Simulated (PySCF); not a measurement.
# C₆H₅F₃O: runs on many settings, part 2 of 2

PySCF 2.14.0. Atoms count from 0. The steps go on from the part before.

## 5. Nuclear shieldings: X3LYP/ANO-RCC-VDZP

The job: settings as JSON, then the geometry in Å.

```
{"job": {"kind": "nmr", "xc": "X3LYP", "basis": "ANO-RCC-VDZP", "pop": true}, "charge": 0, "multiplicity": 1}
C     -1.501492    -1.584405    -0.499717
C     -1.126889    -0.375476    -0.881317
C     -0.282848     0.545215    -0.097363
O      0.176134    -0.019117     1.165008
C      1.391935    -0.504903     1.159749
F      1.626627    -1.165689     2.290561
F      1.653691    -1.356810     0.149764
F      2.359613     0.437742     1.066711
C      0.570233     1.596066    -0.736103
C     -0.479049     2.028728    -0.098794
H     -1.206598    -1.997637     0.449109
H     -2.117241    -2.202818    -1.127725
H     -1.431908     0.035653    -1.833949
H      1.463274     1.760178    -1.286917
H     -1.099897     2.811263     0.259072
```

Method: GIAO X3LYP/ANO-RCC-VDZP NMR shielding, non-relativistic, gas phase.

Log:

```text
coarse grid: 13960 points
cycle   1  E = -606.0364984935  dE =  1.979e+00  |g| = 1.095e+00  |ddm| = 5.598e+00
cycle   2  E = -605.8097841172  dE =  2.267e-01  |g| = 1.631e+00  |ddm| = 1.735e+00
cycle   3  E = -606.2554954519  dE = -4.457e-01  |g| = 9.263e-02  |ddm| = 1.048e+00
cycle   4  E = -606.2568541370  dE = -1.359e-03  |g| = 5.697e-02  |ddm| = 1.382e-01
cycle   5  E = -606.2575709493  dE = -7.168e-04  |g| = 2.158e-02  |ddm| = 6.774e-02
cycle   6  E = -606.2576829098  dE = -1.120e-04  |g| = 3.309e-03  |ddm| = 2.128e-02
cycle   7  E = -606.2576851980  dE = -2.288e-06  |g| = 1.178e-03  |ddm| = 3.640e-03
final grid: 140128 points
cycle   8  E = -606.2618797669  dE = -3.733e-05  |g| = 6.670e-03  |ddm| = 3.767e-02
cycle   9  E = -606.2618723702  dE =  7.397e-06  |g| = 9.042e-03  |ddm| = 1.290e-02
cycle  10  E = -606.2618894700  dE = -1.710e-05  |g| = 1.336e-03  |ddm| = 7.897e-03
cycle  11  E = -606.2618898970  dE = -4.270e-07  |g| = 2.925e-04  |ddm| = 1.431e-03
cycle  12  E = -606.2618899141  dE = -1.712e-08  |g| = 1.294e-04  |ddm| = 3.417e-04
cycle  13  E = -606.2618899175  dE = -3.397e-09  |g| = 2.303e-05  |ddm| = 1.137e-04
cycle  14  E = -606.2618899176  dE = -7.458e-11  |g| = 1.392e-05  |ddm| = 3.179e-05
converged SCF energy = -606.2618899176

GIAO shielding tensors (ppm)
atom      isotropic    diamagn.    paramagn.     s11        s22        s33       span
  0 C       69.681     249.134    -179.453    -38.524     71.634    175.933    214.457
  1 C       45.819     247.889    -202.069    -62.874     68.437    131.895    194.769
  2 C      122.283     250.921    -128.638     66.429     75.893    224.528    158.099
  3 O      191.766     400.377    -208.612    163.953    190.764    220.580     56.627
  4 C       53.867     242.789    -188.921     43.964     50.169     67.468     23.504
  5 F      248.579     467.745    -219.167    177.758    204.775    363.203    185.445
  6 F      250.864     475.982    -225.118    173.561    223.532    355.499    181.938
  7 F      248.069     472.248    -224.179    167.712    220.280    356.214    188.502
  8 C       61.633     255.483    -193.851    -60.684     67.224    178.359    239.043
  9 C       63.411     254.320    -190.909    -56.986     69.207    178.013    234.999
 10 H       25.940      34.335      -8.396     21.919     25.510     30.390      8.472
 11 H       26.182      30.034      -3.852     23.169     26.090     29.287      6.119
 12 H       26.304      31.636      -5.332     24.798     25.492     28.622      3.825
 13 H       23.634      33.212      -9.577     21.034     23.834     26.035      5.001
 14 H       23.721      32.164      -8.443     21.231     24.826     25.106      3.874
```

Run time: 50 s. Hardware: 1 thread of Arm Neoverse V1, shared host; peak memory 0.83 GiB.

The references, computed at this level on geometries of the same kind, shield at (ppm): 1H TMS 31.86, 13C TMS 185.9, 19F CFCl3 174.7, 17O H2O 331.6. Their shielding less the atom's gives the shift. The references are single molecules in the gas phase, so shifts against H2O, NH3, PH3, H3PO4 or CFCl3 are not on the usual liquid scales and can be off by tens of ppm. Atoms listed in one row are averaged.

```
     atoms                         environment  σ (ppm)  δ (ppm)
        C1                           alkene CH     45.8    140.1
        C4                          CF3 carbon     53.9    132.0
    C8, C9                           alkene CH     62.5    123.4
        C0                terminal =CH2 carbon     69.7    116.2
        C2          three-membered-ring carbon    122.3     63.6
  H13, H14            hydrogen on an alkene CH    23.68     8.18
       H10  hydrogen on a terminal =CH2 carbon    25.94     5.92
       H11  hydrogen on a terminal =CH2 carbon    26.18     5.68
       H12            hydrogen on an alkene CH    26.30     5.56
        O3                        ether oxygen    191.8    139.8
F5, F6, F7           fluorine of an OCF3 group    249.2    -74.4
```

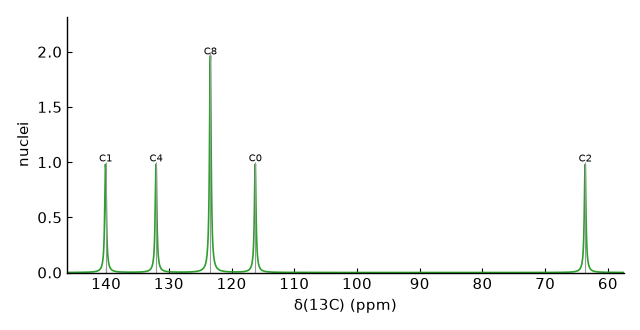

13C lines at the computed shifts, without couplings. Lines are broadened to a width of 0.31 ppm (Lorentzian).

Charges from the same density, by scheme (e):

```
     atoms  Mulliken    IAO  Hirshfeld  ESP fit
        C0      0.24  -0.30      -0.11    -0.32
        C1      0.17  -0.16      -0.06    -0.24
        C2      0.23   0.20       0.08     0.39
        O3     -0.35  -0.37      -0.14    -0.35
        C4      0.75   0.96       0.31     0.67
F5, F6, F7     -0.23  -0.30      -0.11    -0.21
    C8, C9      0.16  -0.13      -0.03    -0.20
```

Hirshfeld charges:

C0 -0.11; C1 -0.06; C2 0.08; O3 -0.14; C4 0.31; F5 -0.10; F6 -0.11; F7 -0.12; C8 -0.03; C9 -0.03; H10 0.04; H11 0.05; H12 0.05; H13 0.08; H14 0.09

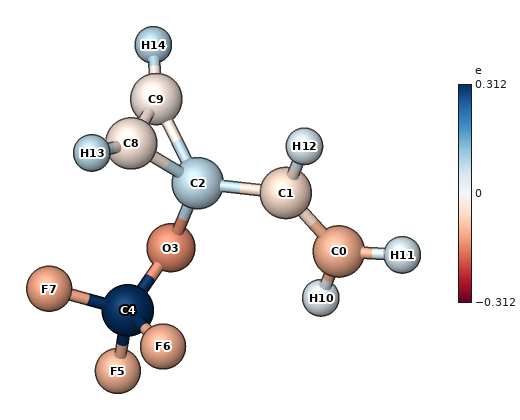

Hirshfeld charges, as colours on the atoms.

Mayer bond orders: C0–C1 1.88, C1–C2 1.07, C2–O3 0.89, O3–C4 1.26, C4–F5 1.10, C4–F6 1.08, C4–F7 1.06, C2–C8 0.98, C8–C9 1.80, C9–C2 0.97.

Ring of atoms C2, C8, C9: NICS(0) -30.2, NICS(1) -9.1, NICS(1)zz -18.6 ppm (means of both faces; NICS(1) differs between them: -10.2 and -8.0).

The two faces differ (NICS(1)zz -21.8 and -15.4 ppm, in the same order).

In rings of three or four atoms NICS is ruled by the nearby σ bonds, so it says little on aromaticity.

## 6. TDDFT and polarisability: X3LYP/3-21G

Settings changed since step 5:

```diff
@@ -1,2 +1,2 @@
-{"job": {"kind": "nmr", "xc": "X3LYP", "basis": "ANO-RCC-VDZP", "pop": true}, "charge": 0, "multiplicity": 1}
+{"job": {"kind": "uv", "xc": "X3LYP", "basis": "3-21G", "nstates": 6, "ntriplets": 5, "tda": false, "scf": {"damp": 0.2}}, "charge": 0, "multiplicity": 1}
 C     -1.501492    -1.584405    -0.499717
```

With the program's defaults for keys left out, this is: TDDFT X3LYP/3-21G, vertical, gas phase, core orbitals frozen in the response.

Log:

```text
damping 0.20 in the first 6 cycles
final grid: 140128 points
cycle   1  E = -602.5120607000  dE =  1.807e+00  |g| = 1.078e+00  |ddm| = 4.183e+00
cycle   2  E = -602.5816470108  dE = -6.959e-02  |g| = 9.719e-01  |ddm| = 1.415e+00
cycle   3  E = -602.6197401316  dE = -3.809e-02  |g| = 8.301e-01  |ddm| = 1.163e+00
cycle   4  E = -602.6334008020  dE = -1.366e-02  |g| = 7.677e-01  |ddm| = 1.131e+00
cycle   5  E = -602.6342052426  dE = -8.044e-04  |g| = 7.304e-01  |ddm| = 1.171e+00
cycle   6  E = -602.4700921255  dE =  1.641e-01  |g| = 1.130e+00  |ddm| = 1.639e+00
cycle   7  E = -602.0783018577  dE =  3.918e-01  |g| = 1.711e+00  |ddm| = 2.612e+00
cycle   8  E = -602.7322125926  dE = -6.539e-01  |g| = 1.647e-01  |ddm| = 1.685e+00
cycle   9  E = -602.7375340247  dE = -5.321e-03  |g| = 5.943e-02  |ddm| = 1.892e-01
cycle  10  E = -602.7382674451  dE = -7.334e-04  |g| = 1.854e-02  |ddm| = 6.306e-02
cycle  11  E = -602.7383495728  dE = -8.213e-05  |g| = 3.902e-03  |ddm| = 2.026e-02
cycle  12  E = -602.7383535152  dE = -3.942e-06  |g| = 7.449e-04  |ddm| = 5.060e-03
cycle  13  E = -602.7383536482  dE = -1.330e-07  |g| = 1.896e-04  |ddm| = 9.632e-04
cycle  14  E = -602.7383536548  dE = -6.660e-09  |g| = 6.519e-05  |ddm| = 2.492e-04
cycle  15  E = -602.7383536557  dE = -8.304e-10  |g| = 2.066e-05  |ddm| = 7.293e-05
converged SCF energy = -602.7383536557

Static polarisability (au): isotropic 53.937, principal 40.589 48.614 72.608

Singlet excitations
state   eV       nm        f      main configurations
  1   5.5254    224.4   0.02705   H->L 0.91
  2   7.0546    175.7   0.01081   H-2->L 0.77, H-1->L 0.14
  3   7.2635    170.7   0.02328   H-1->L 0.63, H-2->L 0.17, H-1->L+1 0.12
  4   7.5144    165.0   0.13980   H-3->L 0.60, H->L+1 0.35
  5   7.7598    159.8   0.36876   H->L+1 0.48, H-3->L 0.31
  6   8.1151    152.8   0.02907   H-1->L+1 0.72, H-2->L+1 0.13

Triplet excitations (Tamm-Dancoff, eV): 4.3726 4.8128 5.4604 6.9258 7.3353
```

Run time: 17 s. Hardware: 1 thread of Arm Neoverse V1, shared host; peak memory 0.6 GiB.

This run: HOMO -7.08 eV, LUMO -0.50 eV; lowest singlet 5.53 eV.

## 7. Side by side: spin-spin couplings

Couplings (Hz), each a mean over the pairs like the one named, with basis size and wall time:

```
                             run   C4–F5  C8–H13  F5–F6  C1–H12  C0–H11  C0–H10  O3–F5  functions  time
mPW1PW91/def2-SVP in cyclohexane  -378.8   331.7  317.7   223.6   222.2   218.3  -45.1        165  38 s
                   BLYP/pcSseg-0  -525.5   254.4  125.2   174.3   174.8   176.1  -26.6        100  19 s
```

## 8. Side by side: electronic excitations

Excitations and ground-state properties, with basis size and wall time:

```
         run  lowest singlet (eV)  brightest (eV)      f  gap (eV)  α (Å³)  μ (D)  functions  time
B3LYP/6-31G*                 5.39            7.31  0.302      6.32    9.02   3.01        150  31 s
 X3LYP/3-21G                 5.53            7.76  0.369      6.58    7.99   3.22        100  17 s
```

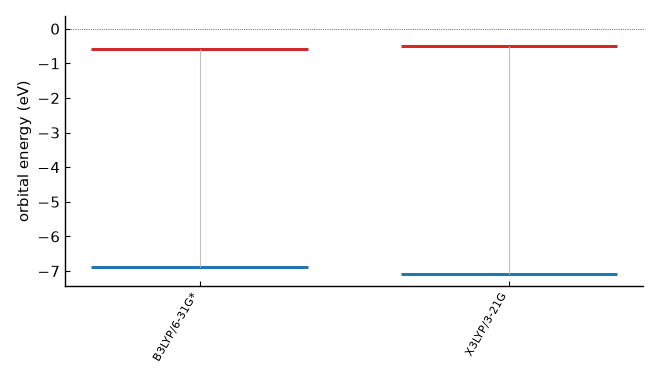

HOMO (blue) and LUMO (red) run by run.

## 9. Outcome

What follows sums up all 2 parts.

```
                                                                      quantity                                            value
                             largest coupling of the table (mPW1PW91/def2-SVP)  1J(C,F) C4–F5, -378.8 Hz (mean over like pairs)
                                                 lowest singlet (B3LYP/6-31G*)                      5.39 eV (230 nm), f = 0.030
                                      brightest single state of those computed                      state 4, 7.31 eV, f = 0.302
  13C shifts against TMS (X3LYP/ANO-RCC-VDZP, means over atoms taken as alike)             140.1, 132.0, 123.4, 116.2, 63.6 ppm
   1H shifts against TMS (X3LYP/ANO-RCC-VDZP, means over atoms taken as alike)                       8.18, 5.92, 5.68, 5.56 ppm
                                   17O shifts against H2O (X3LYP/ANO-RCC-VDZP)                                        139.8 ppm
19F shifts against CFCl3 (X3LYP/ANO-RCC-VDZP, means over atoms taken as alike)                                        -74.4 ppm
                                       range of J(C4,F5), mean over like pairs                              -525.5 to -378.8 Hz
                                                   range of the lowest singlet                                  5.39 to 5.53 eV
```

What this shows: Single values in the summary come from the first sound run of each kind (mPW1PW91/def2-SVP; B3LYP/6-31G*; X3LYP/ANO-RCC-VDZP), which need not be the best level. Of the pairs tabulated at mPW1PW91/def2-SVP, C4–F5 (mean over like pairs) couples most strongly (-378.8 Hz; Fermi contact -356.9 Hz). Couplings across rotatable bonds belong to this one conformer; where others are populated, the observed values are averages. Density functionals describe couplings to fluorine poorly, F–F couplings above all, so those rows are rough. The lowest singlet, at 5.39 eV, is HOMO→LUMO 0.90 and is weak; of the 6 states computed, the strongest absorption comes from state 4 at 7.31 eV. At B3LYP/6-31G*, states above −ε(HOMO) (6.90 eV) lie where TDDFT describes them poorly and they hang on the basis; the brightest is among them. The basis of B3LYP/6-31G* has no diffuse functions, so Rydberg states are missing and the high states are unreliable. At X3LYP/ANO-RCC-VDZP: The widest tensor belongs to C8, C9: span 237 ppm, with a paramagnetic part of -192 ppm. The coupling C4–F5, as a mean over pairs of its kind, runs from -525.5 Hz (BLYP/pcSseg-0) to -378.8 Hz (mPW1PW91/def2-SVP in cyclohexane). The lowest singlet runs from 5.39 eV (B3LYP/6-31G*) to 5.53 eV (X3LYP/3-21G), while the orbital gap spans 6.32 to 6.58 eV. The lowest state need not be the same one in every run. Couplings from bases without tight functions are rough.
